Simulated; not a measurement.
# Stack of 2H-MoSe2 under Hf2CF2 MXene, shifted by a third of the diagonal in a perpendicular field, part 3 of 3

Aim: how the stack of 2H-MoSe2 under Hf2CF2 MXene, shifted by a third of the diagonal screens a field along its normal, and what the field does to its bands. A positive field points along +c.

Plane-wave DFT, PBE-D4, built-in PAW.

So far. Step 8 (Atoms held, field 0.3 V/Å): The dipole is 0.201 e·Å, 0.192 e·Å from its value without field. Step 9 (Response, atoms held): The induced dipole is that of a conductor 12.33 Å thick.

## (10) Relaxing in the field, field 0.1 V/Å

This step: plane-wave DFT, PBE-D4, built-in PAW.

Now the atoms may follow the field. A weak field makes forces of meV/Å to tens of meV/Å, so the force tolerance is set well below the usual one.

input.yaml reads:

```yaml
crystal:
  lattice:
    - [3.2697658337, 0.0, 0.0]
    - [-1.6348829168, 2.8317002764, 0.0]
    - [0.0, 0.0, 29.3358329936]
  atoms:
    - { symbol: Se, position: [0.3333333333, 0.6666666667, 0.3067920383] }
    - { symbol: Mo, position: [0.0, 0.0, 0.3640121869] }
    - { symbol: Se, position: [0.3333333333, 0.6666666667, 0.4211281742] }
    - { symbol: F, position: [0.6666666667, 0.3333333333, 0.5198825337] }
    - { symbol: Hf, position: [0.0, 0.0, 0.5655570754] }
    - { symbol: C, position: [0.3333333333, 0.6666666667, 0.6064040282] }
    - { symbol: Hf, position: [0.6666666667, 0.3333333333, 0.6472290573] }
    - { symbol: F, position: [0.0, 0.0, 0.6932079617] }
kpoints:
  mp_grid: { grid: [12, 12, 1] }
hamiltonian:
  xc: pbe
  dispersion: d4
scf:
  occupations: { method: fermi_dirac, width: 0.02585 }
  convergence: { dr2_threshold: 1.0e-10 }
efield:
  axis: 3
  dipole_correction: true
  ramp_position: 0.97
  ramp_width: 0.06
  amplitude: 0.1
relax:
  f_tol: 0.001
  max_steps: 60
output:
  write_potential: true
  write_density: true
  volumetric_format: npy
```

Started as:

```sh
> dft run input.yaml --threads 4 --pin off --max-ram 6144MiB --backend cpu --events-out ev --progress --plain --runs-dir out
```

Numbers of over 12 decimals in the logs are rounded to 6 here.

What it wrote:

```text
[...]
Crystal: 8 atoms, lattice volume = 271.620 Å³
Basis set: ecut = 420 eV, 5415 PW (Γ), exchange–correlation on 48×48×400 points (8 copies of the dense FFT grid, shifted against one another)
Bands: 70, of which v1, the nominal top of the filled ones, is band 58 counted from 1 (57 counted from 0)
Symmetry: 6 space group operations
[...]
k-points: 19 of 144 (time reversal used)
[...]
SCF iter   1: F=—  HF=-49219.969680 eV  |F-HF|=—  |Δ(HF+E_count)|=         —  Δρ=7.31e-2  dr2=4.00e1  ethr=3.10e-3  p=0.068 e·Å  D=4.52e-2 V/Å  ΔV_dip=-1.33 eV  dr2_dipole=4.62e0  V_vac-E_F(+/−)=7.01/5.64 eV  ⟨swp⟩=8.0  Hψ=5127  notcnv=0  defer=10
[...]
SCF iter  38: F=-49213.780202 eV  HF=-49213.780202 eV  |F-HF|=4.22e-10  |Δ(HF+E_count)|=  1.46e-11  Δρ=3.74e-8  dr2=1.53e-11  ethr=1.00e-12  p=0.066 e·Å  D=4.43e-2 V/Å  ΔV_dip=-1.30 eV  dr2_dipole=1.27e-12  V_vac-E_F(+/−)=4.46/3.06 eV  ⟨swp⟩=6.9  Hψ=6578  notcnv=0
SCF 1 converged in 38 iterations: F = -49213.780202 eV  dr2 = 1.53e-11
[...]
relax step   1: F+E_penalty+E_count = -49213.78020246 eV  Δ(F+E_penalty+E_count) = +0.000e0 eV  max|allowed force component| = 4.513e-2 eV/Å  Δτ_max = 0.0000 Å  (38 SCF iters, accepted)
[...]
SCF iter  10: F=-49213.780301 eV  HF=-49213.780301 eV  |F-HF|=6.55e-11  |Δ(HF+E_count)|=   2.00e-9  Δρ=1.40e-7  dr2=5.17e-11  ethr=1.00e-12  p=0.069 e·Å  D=4.61e-2 V/Å  ΔV_dip=-1.35 eV  dr2_dipole=1.79e-12  V_vac-E_F(+/−)=4.42/3.07 eV  ⟨swp⟩=6.9  Hψ=8702  notcnv=0
SCF 2 converged in 10 iterations: F = -49213.780301 eV  dr2 = 5.17e-11
relax step   2: F+E_penalty+E_count = -49213.78030146 eV  Δ(F+E_penalty+E_count) = -9.900e-5 eV  max|allowed force component| = 2.338e-2 eV/Å  Δτ_max = 0.0051 Å  (10 SCF iters, accepted)
SCF iter   1: F=—  HF=-49213.780611 eV  |F-HF|=—  |Δ(HF+E_count)|=         —  Δρ=1.44e-4  dr2=1.08e-4  ethr=1.35e-6  p=0.069 e·Å  D=4.61e-2 V/Å  ΔV_dip=-1.35 eV  dr2_dipole=1.65e-5  V_vac-E_F(+/−)=4.42/3.07 eV  ⟨swp⟩=2.4  Hψ=2299  notcnv=0  defer=73
[...]
SCF iter  10: F=-49213.780329 eV  HF=-49213.780329 eV  |F-HF|=0.00e0  |Δ(HF+E_count)|=   1.78e-9  Δρ=6.97e-8  dr2=1.80e-11  ethr=1.00e-12  p=0.068 e·Å  D=4.55e-2 V/Å  ΔV_dip=-1.34 eV  dr2_dipole=2.08e-12  V_vac-E_F(+/−)=4.43/3.07 eV  ⟨swp⟩=7.4  Hψ=7752  notcnv=0
SCF 3 converged in 10 iterations: F = -49213.780329 eV  dr2 = 1.80e-11
relax step   3: F+E_penalty+E_count = -49213.78032854 eV  Δ(F+E_penalty+E_count) = -2.708e-5 eV  max|allowed force component| = 1.890e-3 eV/Å  Δτ_max = 0.0024 Å  (10 SCF iters, accepted)
[...]
relax step   4: F+E_penalty+E_count = -49213.78032883 eV  Δ(F+E_penalty+E_count) = -2.890e-7 eV  max|allowed force component| = 2.021e-3 eV/Å  Δτ_max = 0.0010 Å  (9 SCF iters, accepted)
[...]
relax step   5: F+E_penalty+E_count = -49213.78032865 eV  Δ(F+E_penalty+E_count) = +1.810e-7 eV  max|allowed force component| = 2.715e-3 eV/Å  Δτ_max = 0.0008 Å  (10 SCF iters, rejected (line search))
SCF iter   1: F=—  HF=-49213.780594 eV  |F-HF|=—  |Δ(HF+E_count)|=         —  Δρ=2.23e-5  dr2=1.93e-6  ethr=1.79e-8  p=0.068 e·Å  D=4.55e-2 V/Å  ΔV_dip=-1.34 eV  dr2_dipole=2.96e-9  V_vac-E_F(+/−)=4.43/3.07 eV  ⟨swp⟩=2.0  Hψ=2340  notcnv=0  defer=72
[...]
SCF iter   8: F=-49213.780329 eV  HF=-49213.780329 eV  |F-HF|=2.91e-11  |Δ(HF+E_count)|=  9.39e-10  Δρ=1.09e-7  dr2=6.07e-11  ethr=1.00e-12  p=0.068 e·Å  D=4.55e-2 V/Å  ΔV_dip=-1.34 eV  dr2_dipole=1.70e-11  V_vac-E_F(+/−)=4.43/3.07 eV  ⟨swp⟩=7.1  Hψ=8422  notcnv=0
SCF 6 converged in 8 iterations: F = -49213.780329 eV  dr2 = 6.07e-11
relax step   6: F+E_penalty+E_count = -49213.78032911 eV  Δ(F+E_penalty+E_count) = -2.794e-7 eV  max|allowed force component| = 9.684e-5 eV/Å  Δτ_max = 0.0004 Å  (8 SCF iters, accepted)
[...]
the band table was solved once a step of the walk had ended and its energy, with any forces and stress, was formed, with the checks that follow a solve (6499 applications of the Hamiltonian). They found nothing against the state; the energy, forces and stress were not computed again (output.eigenvalues in the input reference)
[...]
SCF converged after 8 iterations
Free energy (F): -49213.780329 eV
[...]
Internal energy: -49213.775264 eV  (E = F + TS)
E sigma→0 (E₀):  -49213.777797 eV
Entropy (-TS):   -0.005065 eV (-0.633 meV/atom)
Fermi energy:    5.125390 eV
Dipole field:    D = 0.045516 V/Å  (p = 0.068322 e·Å, saw-weighted, corrected)
Work function:   not extracted (applied field tilts the vacuum); planar V_es + V_field profile in the machine report
[...]
--- Forces (eV/Å), atoms counted from 1 ---
  atom   1  Se    -0.00000000    -0.00000000     0.00005295
  atom   2  Mo     0.00000000     0.00000000    -0.00005454
  atom   3  Se    -0.00000000    -0.00000000    -0.00000971
  atom   4  F      0.00000000    -0.00000000    -0.00005223
  atom   5  Hf    -0.00000000     0.00000000     0.00009602
  atom   6  C     -0.00000000     0.00000000    -0.00005154
  atom   7  Hf     0.00000000    -0.00000000     0.00001481
  atom   8  F     -0.00000000     0.00000000    -0.00000228
  max |Σ_I F_I| component: 6.52e-6 eV/Å
--- Band table (eV; the first three rows and the last of 19) ---
  k-point 0: bands = [... 54 lower, 2.5375, 2.5375, 3.2401, 5.3997, 5.3997, 5.8077, 6.5750, 6.5750, ... 8 higher]
  k-point 1: bands = [... 54 lower, 2.3758, 2.6490, 3.2195, 5.0888, 5.5628, 5.8580, 6.2867, 6.3332, ... 8 higher]
  k-point 2: bands = [... 54 lower, 1.9923, 2.5808, 3.0786, 4.4747, 5.6753, 5.9804, 6.0305, 6.0389, ... 8 higher]
  k-point 18: bands = [... 54 lower, 1.3964, 1.4046, 3.6260, 5.2152, 5.6143, 6.1300, 6.3977, 6.4272, ... 8 higher]
--- Relaxed structure (6 steps of the walk, 5 accepted, 0 SCFs on fresh bases) ---
  F+E_penalty+E_count = -49213.78032911 eV   max|allowed force component| = 9.684e-5 eV/Å
  atoms:
    - { symbol: Se, position: [0.333333, 0.666667, 0.306802] }
[...]
- { symbol: Se, position: [0.333333, 0.666667, 0.421142] }
    - { symbol: F, position: [0.666667, 0.333333, 0.519825] }
[...]
- { symbol: C, position: [0.333333, 0.666667, 0.606438] }
    - { symbol: Hf, position: [0.666667, 0.333333, 0.647278] }
    - { symbol: F, position: [-1.855873313314124e-17, -3.240475740683539e-17, 0.693112] }
```

The job ended after 2 min (4 threads of Arm Neoverse N1, shared host; peak memory 0.91 GiB; 7.8 min of CPU time).

No atom moved by 0.005 Å in the relaxation.

This step gave:

```
energy at zero smearing : -49213.7778 eV
dipole along the normal : 0.06832 e·Å
```

The relaxation took 6 steps and lowered the energy by 1.3e-4 eV; the largest force on the free atoms ends at 9.7e-5 eV/Å.

The dipole is 0.0683 e·Å, 0.0593 e·Å from its value without field.

## (11) Field on, atoms free, field -0.1 V/Å

The opposite sign, again from the field-free geometry; the difference of the two cancels what relaxes without a field.

input.yaml: that of step 10 with these lines changed.

```diff
@@ -27,3 +27,3 @@
   ramp_width: 0.06
-  amplitude: 0.1
+  amplitude: -0.1
 relax:
```

What it wrote:

```text
[...]
Crystal: 8 atoms, lattice volume = 271.620 Å³
Basis set: ecut = 420 eV, 5415 PW (Γ), exchange–correlation on 48×48×400 points (8 copies of the dense FFT grid, shifted against one another)
Bands: 70, of which v1, the nominal top of the filled ones, is band 58 counted from 1 (57 counted from 0)
Symmetry: 6 space group operations
[...]
atoms:
    - { symbol: Se, position: [0.333333, 0.666667, 0.306757] }
[...]
- { symbol: Se, position: [0.333333, 0.666667, 0.421087] }
    - { symbol: F, position: [0.666667, 0.333333, 0.519925] }
[...]
- { symbol: C, position: [0.333333, 0.666667, 0.606396] }
    - { symbol: Hf, position: [0.666667, 0.333333, 0.647199] }
    - { symbol: F, position: [-1.8443797305764016e-17, -3.235617981033259e-17, 0.693312] }
[key lines of the parts left out:]
SCF converged after 10 iterations
Free energy (F): -49213.779292 eV
Fermi energy:    5.088454 eV
Dipole field:    D = -0.037134 V/Å  (p = -0.055741 e·Å, saw-weighted, corrected)
```

The job ended after 83 s (4 threads; peak memory 0.91 GiB; 5.4 min of CPU time).

Hardly anything moved in the relaxation; the energy changed by under 0.2 meV an atom.

This step gave:

```yaml
energy_at_zero_smearing: -49213.7770 eV
dipole_along_the_normal: -0.05574 e·Å
```

The relaxation took 4 steps and lowered the energy by 8.8e-5 eV; the largest force on the free atoms ends at 6.8e-4 eV/Å.

The dipole is -0.0557 e·Å, -0.0647 e·Å from its value without field.

## (12) Response, atoms relaxed

This step: plane-wave DFT, PBE-D4, built-in PAW; response to a field along the normal, atoms relaxed.

The same analysis on the two relaxed runs holds the ionic part too; their mesh is coarser, so small differences from the held value can come from that.

Numbers from this step:

| Item | Value |
| --- | --- |
| equivalent conductor thickness p/(ε₀AE) | 12.12 Å |

Table of dipole of the cell by applied field:

```
applied field (V/Å)  dipole of the cell (e·Å)
            -0.1000                   -0.0557
             0.1000                    0.0683
```

Local field over the applied field, running mean. From the potentials at -0.1 and 0.1 V/Å; running mean over 2.5 Å. The local field over applied field by z:

```csv
z (Å),local field over applied field
6,0.962
8,0.441
10,0.00692
12,0.0167
14,0.276
16,0.127
18,-0.0202
20,0.234
22,0.747
24,0.999
```

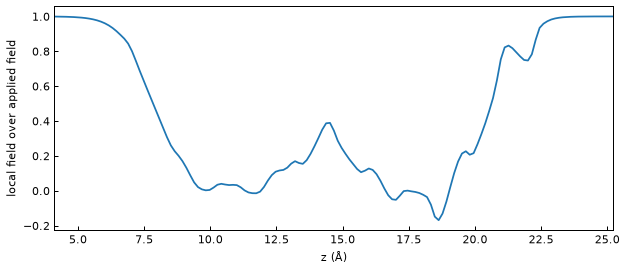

Local field over applied field, plotted against z.

The induced electron density oscillates, so the rows of the table below give means over windows of 2 Å about each position, cut where the curve ends. Its maxima inside the range that stand out by 2 % of the span (Å: e/Å³ per V/Å): 9.2: 0.0286, 11.1: 0.00568, 12.6: 0.0347, 15.0: 0.0270, 15.8: -0.0239, 16.9: 0.0317, 19.4: 0.0615, 19.9: 0.0539. Its minima: 8.8: -0.0273, 10.3: -0.00657, 12.2: -0.0329, 13.8: 8.5e-5, 15.5: -0.0279, 16.3: -0.0355, 18.6: -0.0563, 19.7: 0.0450, 20.7: -0.0539.

Electrons, planar mean, per unit field. Table of induced electron density by z; means over each step:

```
z (Å)  induced electron density (e/Å³ per V/Å)
    6                                   3.2e-4
    8                                 -0.00432
   10                                  0.00434
   12                                   6.5e-4
   14                                  0.00594
   16                                 -0.00984
   18                                  -0.0111
   20                                   0.0170
   22                                 -0.00295
   24                                  -6.9e-6
```

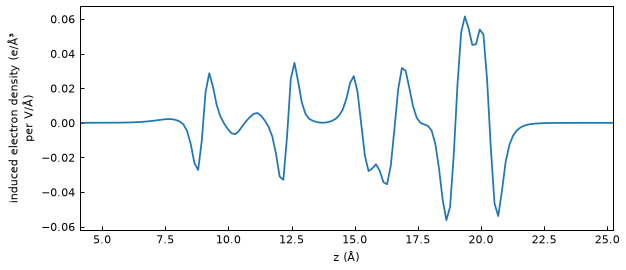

Induced electron density, plotted against z.

The induced dipole is that of a conductor 12.12 Å thick.

## (13) Varying the input: scf.n_extra_bands = 4

This step: plane-wave DFT, PBE-D4, built-in PAW.

A run with a changed input: it repeats the earlier run at 0.05 V/Å with scf.n_extra_bands to 4.

input.yaml: that of step 11 with these lines changed.

```diff
@@ -15,3 +15,6 @@
 kpoints:
-  mp_grid: { grid: [12, 12, 1] }
+  mp_grid: { grid: [18, 18, 1] }
+  band_path:
+    path: [[0, 0, 0], [0.5, 0, 0], [0.33333333, 0.33333333, 0], [0, 0, 0]]
+    npoints: 16
 hamiltonian:
@@ -22,2 +25,3 @@
   convergence: { dr2_threshold: 1.0e-10 }
+  n_extra_bands: 4
 efield:
@@ -27,6 +31,3 @@
   ramp_width: 0.06
-  amplitude: -0.1
-relax:
-  f_tol: 0.001
-  max_steps: 60
+  amplitude: 0.05
 output:
```

What it wrote:

```text
[...]
Crystal: 8 atoms, lattice volume = 271.620 Å³
Basis set: ecut = 420 eV, 5415 PW (Γ)
Bands: 62, of which v1, the nominal top of the filled ones, is band 58 counted from 1 (57 counted from 0)
Symmetry: 6 space group operations
[...]
k-points: 37 of 324 (time reversal used)
[...]
SCF iter   1: F=—  HF=-49219.962188 eV  |F-HF|=—  |Δ(HF+E_count)|=         —  Δρ=7.30e-2  dr2=3.88e1  ethr=3.10e-3  p=0.034 e·Å  D=2.26e-2 V/Å  ΔV_dip=-0.66 eV  dr2_dipole=4.18e0  V_vac-E_F(+/−)=6.65/5.97 eV  ⟨swp⟩=7.7  Hψ=9271  notcnv=0
[...]
SCF iter  27: F=-49213.784697 eV  HF=-49213.784697 eV  |F-HF|=1.46e-10  |Δ(HF+E_count)|=  7.28e-12  Δρ=7.27e-8  dr2=5.91e-11  ethr=1.00e-12  p=0.041 e·Å  D=2.70e-2 V/Å  ΔV_dip=-0.79 eV  dr2_dipole=1.44e-13  V_vac-E_F(+/−)=3.96/3.41 eV  ⟨swp⟩=2.6  Hψ=7184  notcnv=0
SCF 1 converged in 27 iterations: F = -49213.784697 eV  dr2 = 5.91e-11
[...]
SCF converged after 27 iterations
Free energy (F): -49213.784697 eV
[...]
Internal energy: -49213.779692 eV  (E = F + TS)
E sigma→0 (E₀):  -49213.782194 eV
Entropy (-TS):   -0.005004 eV (-0.626 meV/atom)
Fermi energy:    5.200902 eV
Dipole field:    D = 0.027040 V/Å  (p = 0.040588 e·Å, saw-weighted, corrected)
Work function:   not extracted (applied field tilts the vacuum); planar V_es + V_field profile in the machine report
[...]
--- Band table (eV; the first three rows and the last of 37) ---
  k-point 0: bands = [... 54 lower, 2.6023, 2.6023, 3.3029, 5.3481, 5.3481, 5.7573, 6.6186, 6.6396]
  k-point 1: bands = [... 54 lower, 2.5277, 2.6683, 3.2957, 5.1975, 5.4211, 5.7784, 6.4911, 6.6131]
  k-point 2: bands = [... 54 lower, 2.3283, 2.7323, 3.2561, 4.8472, 5.6355, 5.8461, 6.1589, 6.2134]
  k-point 36: bands = [... 54 lower, 1.3497, 1.4621, 3.6910, 5.2802, 5.5640, 6.1796, 6.3390, 6.3956]
```

The job ended after 90 s (4 threads; peak memory 1.2 GiB; 5.9 min of CPU time).

Numbers from this step:

| Property | Result |
| --- | --- |
| energy at zero smearing | -49213.7822 eV |
| dipole along the normal | 0.04059 e·Å |

The electronic bands at the labelled points (eV, zero at the Fermi level):

| point | band 55 | band 56 | band 57 | band 58 | band 59 | band 60 | band 61 | band 62 |
| --- | --- | --- | --- | --- | --- | --- | --- | --- |
| Γ | -2.60 | -2.60 | -1.90 | 0.15 | 0.15 | 0.56 | 1.42 | 1.44 |
| M | -3.51 | -2.42 | -2.26 | -2.09 | 0.49 | 0.88 | 2.03 | 2.46 |
| K | -3.85 | -3.74 | -1.51 | 0.08 | 0.36 | 0.98 | 1.14 | 1.19 |
| Γ | -2.60 | -2.60 | -1.90 | 0.15 | 0.15 | 0.56 | 1.42 | 1.44 |

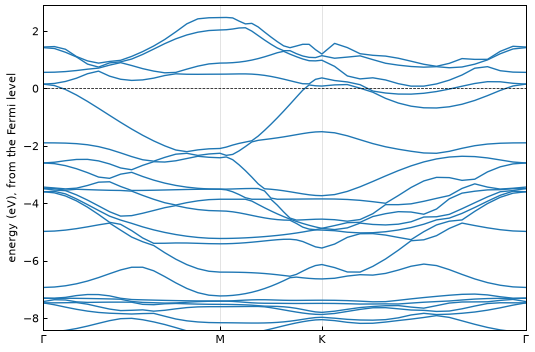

Electronic bands along the path.

```csv
quantity,this run,earlier run,difference
dipole along the normal (e·Å),0.04059,0.04059,1.1e-6
```

The dipole moves by under 0.5 % or 5e-5 e·Å. The run took 27 SCF cycles against 41.

Of the bands kept, 2 cross the Fermi level on this path.

## (14) A changed input

Another changed input: it repeats the earlier run at 0.05 V/Å with efield.amplitude from 0.05 to 0.3 and efield.dipole_correction from true to false.

input.yaml: that of step 13 with these lines changed.

```diff
@@ -25,9 +25,8 @@
   convergence: { dr2_threshold: 1.0e-10 }
-  n_extra_bands: 4
 efield:
   axis: 3
-  dipole_correction: true
+  dipole_correction: false
   ramp_position: 0.97
   ramp_width: 0.06
-  amplitude: 0.05
+  amplitude: 0.3
 output:
```

What it wrote:

```text
[...]
Crystal: 8 atoms, lattice volume = 271.620 Å³
Basis set: ecut = 420 eV, 5415 PW (Γ)
Bands: 70, of which v1, the nominal top of the filled ones, is band 58 counted from 1 (57 counted from 0)
Symmetry: 6 space group operations
[...]
k-points: 37 of 324 (time reversal used)
[...]
SCF iter   1: F=—  HF=-49214.964714 eV  |F-HF|=—  |Δ(HF+E_count)|=         —  Δρ=2.40e-2  dr2=6.67e1  ethr=1.77e-3  p=0.028 e·Å  V_vac-E_F(+/−)=8.19/0.69 eV  ⟨swp⟩=8.4  Hψ=10872  notcnv=0  defer=13
[...]
SCF iter  15: F=-49213.838480 eV  HF=-49213.838480 eV  |F-HF|=2.33e-10  |Δ(HF+E_count)|=  7.28e-12  Δρ=4.28e-8  dr2=1.78e-11  ethr=1.00e-12  p=0.353 e·Å  V_vac-E_F(+/−)=7.57/0.98 eV  ⟨swp⟩=14.1  Hψ=9720  notcnv=0
SCF 1 converged in 15 iterations: F = -49213.838480 eV  dr2 = 1.78e-11
[...]
SCF converged after 15 iterations
Free energy (F): -49213.838480 eV
[...]
Internal energy: -49213.832777 eV  (E = F + TS)
E sigma→0 (E₀):  -49213.835628 eV
Entropy (-TS):   -0.005703 eV (-0.713 meV/atom)
Fermi energy:    5.059087 eV
Dipole field:    D = 0.235421 V/Å  (p = 0.353383 e·Å, saw-weighted)
Work function:   not extracted (applied field tilts the vacuum); planar V_es + V_field profile in the machine report
[...]
--- Band table (eV; the first three rows and the last of 37) ---
  k-point 0: bands = [... 54 lower, 2.4258, 2.4258, 3.1071, 5.2118, 5.2118, 5.6303, 6.4577, 6.4577, ... 8 higher]
  k-point 1: bands = [... 54 lower, 2.3511, 2.4837, 3.1015, 5.0640, 5.2849, 5.6507, 6.3053, 6.4168, ... 8 higher]
  k-point 2: bands = [... 54 lower, 2.1514, 2.5367, 3.0658, 4.7156, 5.4995, 5.7191, 5.9513, 6.0315, ... 8 higher]
  k-point 36: bands = [... 54 lower, 1.2108, 1.2670, 3.5153, 5.1059, 5.4413, 5.9961, 6.2097, 6.2522, ... 8 higher]
```

It took 73 s on 4 threads; peak memory 1.2 GiB.

```
                     quantity  this run  earlier run  difference
dipole along the normal (e·Å)    0.3534      0.04059        0.31
```

The applied field differs, and the slope found earlier predicts a dipole of 0.198 e·Å; this run gives 0.353 e·Å, 0.16 e·Å more.

With the dipole correction off, the periodic images add a field of their own to the typed one.

These numbers are not those of the isolated slab.

## (15) Results

```
gap without field                             : none
work function, upper face                     : 3.59 eV
step between the vacuum levels                : -0.175 eV
equivalent conductor thickness, atoms held    : 12.3 Å
equivalent conductor thickness, atoms relaxed : 12.1 Å
```

In words: The induced dipole equals that of a perfect conductor 12.33 Å thick, while the outer atoms lie 11.34 Å apart. The two faces differ: the vacuum level above lies 0.18 eV lower than the one below. There is no gap over 0.03 eV, with or without the field. The main runs have no spin polarisation; a magnetic state could lie lower and would change these results. Spin-orbit coupling is left out, which matters for the bands of elements this heavy. The MXene's terminations sit over the metal atoms of its far layer; the site over carbon or nitrogen, which some compounds prefer, was not run.

[Logs are printed without paths, hosts, clocks, repeated set-up lines and the standing remarks that a program may print on its own settings, such as how far it seeks lower states.]

[Hosts, paths, dates, database ids (printed as entryN), source tags and the programs' standing remarks are cut or masked in the printed files.]

[Maps of the electrostatic potential energy from the program leave out the sawtooth potential of an applied field or a dipole correction, so their vacuum need not be flat; planar profiles and work functions include it.]
